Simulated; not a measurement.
# H on Mo(110): change of the work function, part 2 of 4

Aim: the work function of Mo(110) at several coverages of H (hollow site), and the dipole that each adsorbate carries.

Plane-wave DFT, PBE, built-in PAW.

So far, work function, upper face (eV): step 2 (the clean slab) 4.60.

## Step 3: The covered slab, k-mesh 4×4×1, coverage 0.111 ML

System of this step: Mo36H (H/Mo(110)). The cell holds 37 atoms: 36 Mo and 1 H. Cell: a = 8.184 Å, b = 8.184 Å, c = 25.779 Å, α = 90.0°, β = 90.0°, γ = 70.5°. Vacuum lies along c.

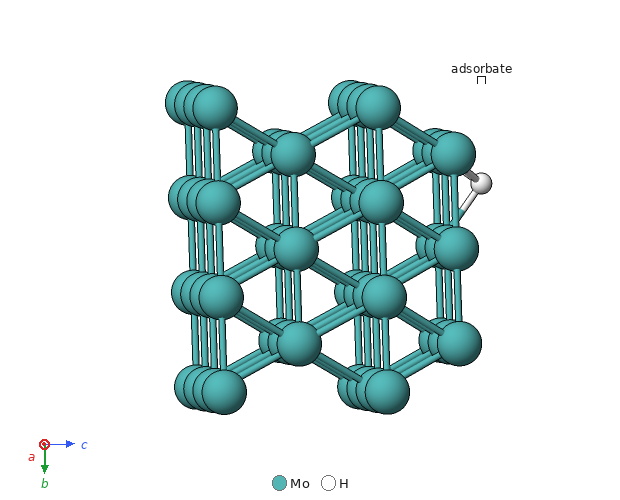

The cell of this step (molybdenum teal, hydrogen white). Some periodic images of atoms are drawn too.

The clean slab as it ended is repeated in the plane and the adsorbate is set on one face; the cell's size fixes the coverage, and the k-mesh shrinks with it to keep the sampling density about even. Adsorbate and upper layers relax, since the dipole depends on the height.

Contents of input.yaml:

```yaml
crystal:
  lattice:
    - [6.6821590821, -4.725, 0.0]
    - [6.6821590821, 4.725, 0.0]
    - [0.0, 0.0, 25.7793793955]
  atoms:
    - { symbol: Mo, position: [0.0, 0.0, 0.3491162398] }
    - { symbol: Mo, position: [0.1666666667, 0.1666666667, 0.4355181011] }
    - { symbol: Mo, position: [0.0, 0.0, 0.522782411] }
    - { symbol: Mo, position: [0.1666666667, 0.1666666667, 0.606033125] }
    - { symbol: Mo, position: [0.0, 0.3333333333, 0.3491162398] }
    - { symbol: Mo, position: [0.1666666667, 0.5, 0.4355181011] }
    - { symbol: Mo, position: [0.0, 0.3333333333, 0.522782411] }
    - { symbol: Mo, position: [0.1666666667, 0.5, 0.606033125] }
    - { symbol: Mo, position: [0.0, 0.6666666667, 0.3491162398] }
    - { symbol: Mo, position: [0.1666666667, 0.8333333333, 0.4355181011] }
    - { symbol: Mo, position: [0.0, 0.6666666667, 0.522782411] }
    - { symbol: Mo, position: [0.1666666667, 0.8333333333, 0.606033125] }
    - { symbol: Mo, position: [0.3333333333, 0.0, 0.3491162398] }
    - { symbol: Mo, position: [0.5, 0.1666666667, 0.4355181011] }
    - { symbol: Mo, position: [0.3333333333, 0.0, 0.522782411] }
    - { symbol: Mo, position: [0.5, 0.1666666667, 0.606033125] }
    - { symbol: Mo, position: [0.3333333333, 0.3333333333, 0.3491162398] }
    - { symbol: Mo, position: [0.5, 0.5, 0.4355181011] }
    - { symbol: Mo, position: [0.3333333333, 0.3333333333, 0.522782411] }
    - { symbol: Mo, position: [0.5, 0.5, 0.606033125] }
    - { symbol: Mo, position: [0.3333333333, 0.6666666667, 0.3491162398] }
    - { symbol: Mo, position: [0.5, 0.8333333333, 0.4355181011] }
    - { symbol: Mo, position: [0.3333333333, 0.6666666667, 0.522782411] }
    - { symbol: Mo, position: [0.5, 0.8333333333, 0.606033125] }
    - { symbol: Mo, position: [0.6666666667, 0.0, 0.3491162398] }
    - { symbol: Mo, position: [0.8333333333, 0.1666666667, 0.4355181011] }
    - { symbol: Mo, position: [0.6666666667, 0.0, 0.522782411] }
    - { symbol: Mo, position: [0.8333333333, 0.1666666667, 0.606033125] }
    - { symbol: Mo, position: [0.6666666667, 0.3333333333, 0.3491162398] }
    - { symbol: Mo, position: [0.8333333333, 0.5, 0.4355181011] }
    - { symbol: Mo, position: [0.6666666667, 0.3333333333, 0.522782411] }
    - { symbol: Mo, position: [0.8333333333, 0.5, 0.606033125] }
    - { symbol: Mo, position: [0.6666666667, 0.6666666667, 0.3491162398] }
    - { symbol: Mo, position: [0.8333333333, 0.8333333333, 0.4355181011] }
    - { symbol: Mo, position: [0.6666666667, 0.6666666667, 0.522782411] }
    - { symbol: Mo, position: [0.8333333333, 0.8333333333, 0.606033125] }
    - { symbol: H, position: [0.28, 0.28, 0.6508837602] }
kpoints:
  mp_grid: { grid: [4, 4, 1] }
hamiltonian:
  xc: pbe
scf:
  occupations: { method: fermi_dirac, width: 0.1 }
  convergence: { dr2_threshold: 1.0e-08 }
efield:
  axis: 3
  dipole_correction: true
  ramp_position: 0.97
  ramp_width: 0.06
relax:
  f_tol: 0.02
  max_steps: 60
  constraints:
    - { sites: [0, 1, 4, 5, 8, 9, 12, 13, 16, 17, 20, 21, 24, 25, 28, 29, 32, 33] }
output:
  write_potential: true
  write_density: true
  volumetric_format: npy
```

Command:

```bash
$ dft run input.yaml --threads 4 --pin off --max-ram 16384MiB --backend cpu --events-out ev --progress --plain --runs-dir out
```

Numbers of over 12 decimals in the logs are rounded to 6 here.

What it wrote:

```text
[...]
Crystal: 37 atoms, lattice volume = 1627.875 Å³
Basis set: ecut = 420 eV, 31863 PW (Γ), exchange–correlation on 120×120×360 points (8 copies of the dense FFT grid, shifted against one another)
Bands: 303, of which v1, the nominal top of the filled ones, is band 253 counted from 1 (252 counted from 0)
Symmetry: 2 space group operations
[...]
k-points: 7 of 16 (time reversal used)
[...]
SCF iter   1: F=—  HF=-178411.574216 eV  |F-HF|=—  |Δ(HF+E_count)|=         —  Δρ=3.85e-3  dr2=1.05e0  ethr=1.77e-3  p=0.062 e·Å  D=6.89e-3 V/Å  ΔV_dip=-0.18 eV  dr2_dipole=1.41e-4  V_vac-E_F(+/−)=4.68/4.85 eV  ⟨swp⟩=10.1  Hψ=10938  notcnv=0
[...]
SCF iter  10: F=-178411.540610 eV  HF=-178411.540610 eV  |F-HF|=7.74e-9  |Δ(HF+E_count)|=   2.66e-8  Δρ=2.37e-7  dr2=1.55e-9  ethr=1.98e-12  p=0.030 e·Å  D=3.30e-3 V/Å  ΔV_dip=-0.08 eV  dr2_dipole=5.26e-11  V_vac-E_F(+/−)=4.60/4.68 eV  ⟨swp⟩=10.0  Hψ=13936  notcnv=0
SCF 1 converged in 10 iterations: F = -178411.540610 eV  dr2 = 1.55e-9
[...]
relax step   1: F+E_penalty+E_count = -178411.54060984 eV  Δ(F+E_penalty+E_count) = +0.000e0 eV  max|allowed force component| = 3.171e-1 eV/Å  Δτ_max = 0.0000 Å  (10 SCF iters, accepted)
[...]
SCF iter   9: F=-178411.532228 eV  HF=-178411.532228 eV  |F-HF|=1.72e-8  |Δ(HF+E_count)|=   8.34e-8  Δρ=4.32e-7  dr2=4.85e-9  ethr=1.98e-12  p=0.024 e·Å  D=2.67e-3 V/Å  ΔV_dip=-0.07 eV  dr2_dipole=1.97e-12  V_vac-E_F(+/−)=4.61/4.68 eV  ⟨swp⟩=11.1  Hψ=15374  notcnv=0
SCF 2 converged in 9 iterations: F = -178411.532228 eV  dr2 = 4.85e-9
[...]
relax step   2: F+E_penalty+E_count = -178411.53222800 eV  Δ(F+E_penalty+E_count) = +8.382e-3 eV  max|allowed force component| = 3.176e-1 eV/Å  Δτ_max = 0.0705 Å  (9 SCF iters, rejected (line search))
SCF iter   1: F=—  HF=-178411.568423 eV  |F-HF|=—  |Δ(HF+E_count)|=         —  Δρ=1.84e-3  dr2=5.96e-2  ethr=1.35e-4  p=0.024 e·Å  D=2.67e-3 V/Å  ΔV_dip=-0.07 eV  dr2_dipole=3.02e-3  V_vac-E_F(+/−)=4.61/4.68 eV  ⟨swp⟩=2.1  Hψ=3614  notcnv=0
[...]
SCF iter   9: F=-178411.561494 eV  HF=-178411.561494 eV  |F-HF|=1.34e-8  |Δ(HF+E_count)|=   1.27e-8  Δρ=2.71e-7  dr2=1.98e-9  ethr=1.98e-12  p=0.027 e·Å  D=3.01e-3 V/Å  ΔV_dip=-0.08 eV  dr2_dipole=8.17e-12  V_vac-E_F(+/−)=4.61/4.68 eV  ⟨swp⟩=10.4  Hψ=15201  notcnv=0
SCF 3 converged in 9 iterations: F = -178411.561494 eV  dr2 = 1.98e-9
relax step   3: F+E_penalty+E_count = -178411.56149410 eV  Δ(F+E_penalty+E_count) = -2.088e-2 eV  max|allowed force component| = 4.431e-2 eV/Å  Δτ_max = 0.0349 Å  (9 SCF iters, accepted)
SCF iter   1: F=—  HF=-178411.561079 eV  |F-HF|=—  |Δ(HF+E_count)|=         —  Δρ=3.56e-4  dr2=2.06e-3  ethr=6.06e-6  p=0.027 e·Å  D=3.01e-3 V/Å  ΔV_dip=-0.08 eV  dr2_dipole=2.07e-6  V_vac-E_F(+/−)=4.61/4.68 eV  ⟨swp⟩=2.0  Hψ=3373  notcnv=0
[...]
SCF iter   7: F=-178411.562265 eV  HF=-178411.562265 eV  |F-HF|=1.14e-8  |Δ(HF+E_count)|=   8.36e-8  Δρ=3.48e-7  dr2=2.54e-9  ethr=1.98e-12  p=0.027 e·Å  D=3.01e-3 V/Å  ΔV_dip=-0.08 eV  dr2_dipole=3.51e-12  V_vac-E_F(+/−)=4.61/4.68 eV  ⟨swp⟩=10.4  Hψ=15036  notcnv=0
SCF 4 converged in 7 iterations: F = -178411.562265 eV  dr2 = 2.54e-9
relax step   4: F+E_penalty+E_count = -178411.56226454 eV  Δ(F+E_penalty+E_count) = -7.704e-4 eV  max|allowed force component| = 1.529e-2 eV/Å  Δτ_max = 0.0153 Å  (7 SCF iters, accepted)
NSCF: frozen V_eff on 7 k-points
[...]
SCF converged after 7 iterations
Free energy (F): -178411.562265 eV
[...]
Internal energy: -178410.512360 eV  (E = F + TS)
E sigma→0 (E₀):  -178411.037312 eV
Entropy (-TS):   -1.049905 eV (-28.376 meV/atom)
Fermi energy:    4.362448 eV
Dipole field:    D = 0.003006 V/Å  (p = 0.027043 e·Å, saw-weighted, corrected)
Work function:   Φ+ = 4.6067 eV   Φ− = 4.6842 eV
[...]
--- Forces (eV/Å), atoms counted from 1 ---
  atom   1  Mo     0.01202975     0.00000000     0.52030639
  atom   2  Mo     0.01093934     0.00000000    -0.45966834
  atom   3  Mo     0.00386873     0.00000000    -0.00589151
  atom   4  Mo    -0.01403599     0.00000000    -0.01528515
  atom   5  Mo    -0.00432895    -0.01144953     0.48413864
  atom   6  Mo     0.00290304    -0.00050451    -0.47555982
  atom   7  Mo     0.00361235     0.00373860     0.01324669
  atom   8  Mo     0.00572885     0.00456901    -0.00623210
  atom   9  Mo    -0.00835985    -0.00771422     0.50099321
  atom  10  Mo     0.01349739     0.01280732    -0.51443561
  atom  11  Mo    -0.00049922     0.00089521    -0.00397299
  atom  12  Mo    -0.00633350    -0.00119436     0.00491306
  atom  13  Mo    -0.00432895     0.01144953     0.48413864
  atom  14  Mo     0.00290304     0.00050451    -0.47555982
  atom  15  Mo     0.00361235    -0.00373860     0.01324669
  atom  16  Mo     0.00572885    -0.00456901    -0.00623210
  atom  17  Mo    -0.00512837     0.00000000     0.47542795
  atom  18  Mo     0.01167998     0.00000000    -0.49463034
  atom  19  Mo    -0.00222681     0.00000000     0.00581339
  atom  20  Mo     0.00114536     0.00000000     0.00814991
  atom  21  Mo    -0.00464951    -0.01389683     0.50435328
  atom  22  Mo    -0.00933373     0.00275615    -0.50285939
  atom  23  Mo    -0.00245138    -0.00210614    -0.00197351
  atom  24  Mo    -0.00810668     0.00257072    -0.00366905
  atom  25  Mo    -0.00835985     0.00771422     0.50099321
  atom  26  Mo     0.01349739    -0.01280732    -0.51443561
  atom  27  Mo    -0.00049922    -0.00089521    -0.00397299
  atom  28  Mo    -0.00633350     0.00119436     0.00491306
  atom  29  Mo    -0.00464951     0.01389683     0.50435328
  atom  30  Mo    -0.00933373    -0.00275615    -0.50285939
  atom  31  Mo    -0.00245138     0.00210614    -0.00197351
  atom  32  Mo    -0.00810668    -0.00257072    -0.00366905
  atom  33  Mo     0.01933665     0.00000000     0.49763635
  atom  34  Mo    -0.01507293     0.00000000    -0.52938835
  atom  35  Mo    -0.00105818     0.00000000    -0.00167889
  atom  36  Mo     0.01277933     0.00000000     0.00141569
  atom  37  H      0.00244283     0.00000000    -0.00010126
  max |Σ_I F_I| component: 5.73e-5 eV/Å
--- Band table (eV; the first three rows and the last of 7) ---
  k-point 0: bands = [... 249 lower, 4.1531, 4.4057, 4.4990, 4.5364, 4.6892, 4.6996, 4.7205, 4.9299, ... 46 higher]
  k-point 1: bands = [... 249 lower, 4.2760, 4.3298, 4.5401, 4.5879, 4.6416, 4.6834, 4.7516, 4.7850, ... 46 higher]
  k-point 2: bands = [... 249 lower, 4.2859, 4.3099, 4.3301, 4.3940, 4.4649, 4.4959, 4.5109, 4.6553, ... 46 higher]
  k-point 6: bands = [... 249 lower, 3.8950, 3.9122, 3.9127, 3.9266, 4.0461, 4.1261, 4.1707, 4.1788, ... 46 higher]
--- Relaxed structure (4 steps of the walk, 3 accepted, 0 SCFs on fresh bases) ---
  F+E_penalty+E_count = -178411.56226454 eV   max|allowed force component| = 1.529e-2 eV/Å
  atoms:
    - { symbol: Mo, position: [0.0, 0.0, 0.349116] }
    - { symbol: Mo, position: [0.1666666667, 0.1666666667, 0.4355181011] }
    - { symbol: Mo, position: [-9.971701427209477e-5, -9.971701427209477e-5, 0.522608] }
    - { symbol: Mo, position: [0.165627, 0.165627, 0.606602] }
    - { symbol: Mo, position: [2.7755575615628914e-17, 0.333333, 0.349116] }
    - { symbol: Mo, position: [0.166667, 0.5, 0.4355181011] }
    - { symbol: Mo, position: [-0.000102361, 0.333204, 0.522889] }
    - { symbol: Mo, position: [0.168644, 0.500101, 0.607092] }
    - { symbol: Mo, position: [0.0, 0.6666666667, 0.349116] }
    - { symbol: Mo, position: [0.166667, 0.8333333333, 0.4355181011] }
    - { symbol: Mo, position: [-0.00030522, 0.667574, 0.522641] }
    - { symbol: Mo, position: [0.167223, 0.832820, 0.606212] }
    - { symbol: Mo, position: [0.333333, 2.7755575615628914e-17, 0.349116] }
    - { symbol: Mo, position: [0.5, 0.166667, 0.4355181011] }
    - { symbol: Mo, position: [0.333204, -0.000102361, 0.522889] }
    - { symbol: Mo, position: [0.500101, 0.168644, 0.607092] }
    - { symbol: Mo, position: [0.333333, 0.333333, 0.349116] }
    - { symbol: Mo, position: [0.5, 0.5, 0.4355181011] }
    - { symbol: Mo, position: [0.333577, 0.333577, 0.522801] }
    - { symbol: Mo, position: [0.502111, 0.502111, 0.605852] }
    - { symbol: Mo, position: [0.3333333333, 0.666667, 0.349116] }
    - { symbol: Mo, position: [0.500000, 0.833333, 0.4355181011] }
    - { symbol: Mo, position: [0.333085, 0.667038, 0.522684] }
    - { symbol: Mo, position: [0.500083, 0.833624, 0.605969] }
    - { symbol: Mo, position: [0.6666666667, 0.0, 0.349116] }
    - { symbol: Mo, position: [0.8333333333, 0.166667, 0.4355181011] }
    - { symbol: Mo, position: [0.667574, -0.00030522, 0.522641] }
    - { symbol: Mo, position: [0.832820, 0.167223, 0.606212] }
    - { symbol: Mo, position: [0.666667, 0.3333333333, 0.349116] }
    - { symbol: Mo, position: [0.833333, 0.500000, 0.4355181011] }
    - { symbol: Mo, position: [0.667038, 0.333085, 0.522684] }
    - { symbol: Mo, position: [0.833624, 0.500083, 0.605969] }
    - { symbol: Mo, position: [0.6666666667, 0.6666666667, 0.349116] }
    - { symbol: Mo, position: [0.8333333333, 0.8333333333, 0.4355181011] }
    - { symbol: Mo, position: [0.666809, 0.666809, 0.522701] }
    - { symbol: Mo, position: [0.834108, 0.834108, 0.605839] }
    - { symbol: H, position: [0.283403, 0.283403, 0.650124] }
```

Elapsed: 11 min, on 4 threads of Arm Neoverse V1, shared host; peak memory 8.9 GiB.

Step by step:

```tsv
step	energy less that of the first step (eV)	largest force component (eV/Å)
1	0.0000	0.3171
2	0.0084	0.3176
3	-0.0209	0.0443
4	-0.0217	0.0153
```

Relaxation step 2 was tried and not accepted.

Forces are held to the 2 operations that the run works with; a distortion that breaks them can't arise in this run.

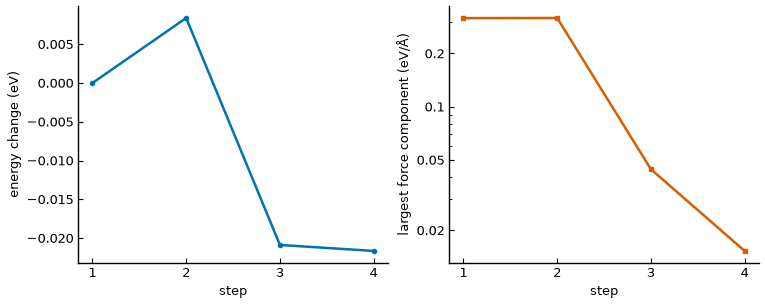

Energy and largest force along the relaxation.

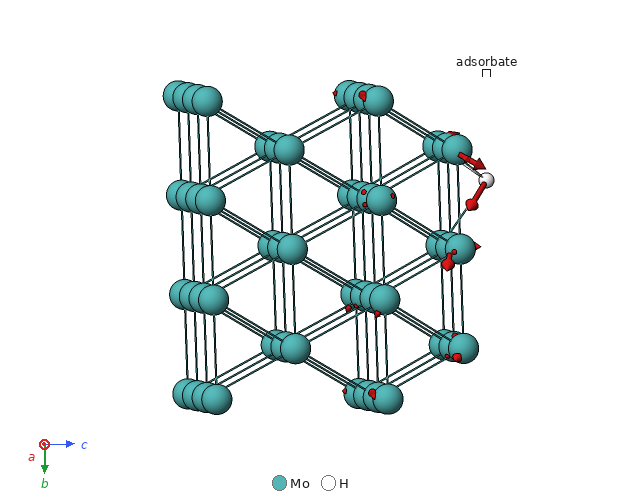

Displacements in the relaxation, exaggerated; the longest in the cell stands for 0.05 Å. Some periodic images of atoms are drawn too.

The atoms that moved most (Å):

```tsv
atom	dx	dy	dz	length
H37	0.045	0.000	-0.020	0.050
Mo8	0.014	-0.009	0.027	0.032
Mo16	0.014	0.009	0.027	0.032
Mo20	0.028	0.000	-0.005	0.029
Mo4	-0.014	0.000	0.015	0.020
Mo36	0.010	0.000	-0.005	0.011
Mo27	0.004	-0.006	-0.004	0.008
Mo11	0.004	0.006	-0.004	0.008
```

Final coordinates:

```
Mo H
1.0
     6.68216   -4.72500    0.00000
     6.68216    4.72500    0.00000
     0.00000    0.00000   25.77938
Mo H
36 1
Direct
  0.00000 0.00000 0.34912
  0.16667 0.16667 0.43552
  0.99990 0.99990 0.52261
  0.16563 0.16563 0.60660
  0.00000 0.33333 0.34912
  0.16667 0.50000 0.43552
  0.99990 0.33320 0.52289
  0.16864 0.50010 0.60709
  0.00000 0.66667 0.34912
  0.16667 0.83333 0.43552
  0.99969 0.66757 0.52264
  0.16722 0.83282 0.60621
  0.33333 0.00000 0.34912
  0.50000 0.16667 0.43552
  0.33320 0.99990 0.52289
  0.50010 0.16864 0.60709
  0.33333 0.33333 0.34912
  0.50000 0.50000 0.43552
  0.33358 0.33358 0.52280
  0.50211 0.50211 0.60585
  0.33333 0.66667 0.34912
  0.50000 0.83333 0.43552
  0.33309 0.66704 0.52268
  0.50008 0.83362 0.60597
  0.66667 0.00000 0.34912
  0.83333 0.16667 0.43552
  0.66757 0.99969 0.52264
  0.83282 0.16722 0.60621
  0.66667 0.33333 0.34912
  0.83333 0.50000 0.43552
  0.66704 0.33309 0.52268
  0.83362 0.50008 0.60597
  0.66667 0.66667 0.34912
  0.83333 0.83333 0.43552
  0.66681 0.66681 0.52270
  0.83411 0.83411 0.60584
  0.28340 0.28340 0.65012
```

Numbers from this step:

* energy at zero smearing: -178411.0373 eV
* work function, upper face: 4.607 eV
* work function, lower face: 4.684 eV
* dipole along the normal: 0.02704 e·Å
* step between the vacuum levels: -0.07749 eV

Running mean over 2.227 Å of the planar mean; the ramp of the sawtooth is left out. Electron's electrostatic potential energy less the Fermi level against z:

```tsv
z (Å)	electron's electrostatic potential energy less the Fermi level (eV)
4	4.68
5	4.67
6	4.54
7	3.20
8	-5.99
9	-12.4
10	-12.7
11	-12.9
12	-12.7
13	-12.8
14	-13.3
15	-13.3
16	-11.7
17	-1.71
18	3.94
19	4.55
20	4.60
21	4.61
22	4.61
```

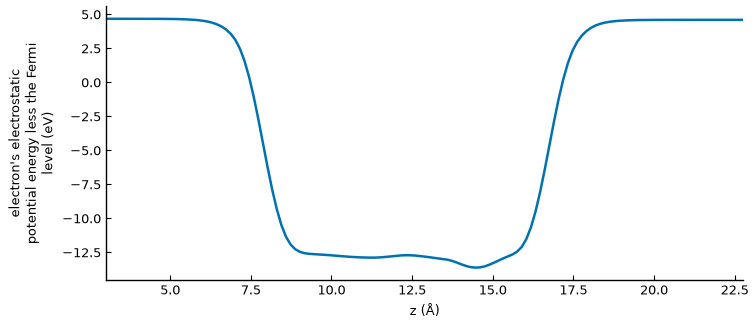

Electron's electrostatic potential energy less the Fermi level, plotted against z.

The relaxation took 4 steps and lowered the energy by 0.022 eV; the largest force on the free atoms ends at 0.015 eV/Å.

The covered face has 4.61 eV, +0.01 eV against the clean one; the bare back face has moved by -0.01 eV, a measure of how thin the slab is.

[end of part 2 of 4]

[Logs are printed without paths, hosts, clocks, repeated set-up lines and the standing remarks that a program may print on its own settings, such as how far it seeks lower states.]

[Hosts, paths, dates, database ids (printed as entryN), source tags and the programs' standing remarks are cut or masked in the printed files.]

[Maps of the electrostatic potential energy from the program leave out the sawtooth potential of an applied field or a dipole correction, so their vacuum need not be flat; planar profiles and work functions include it.]
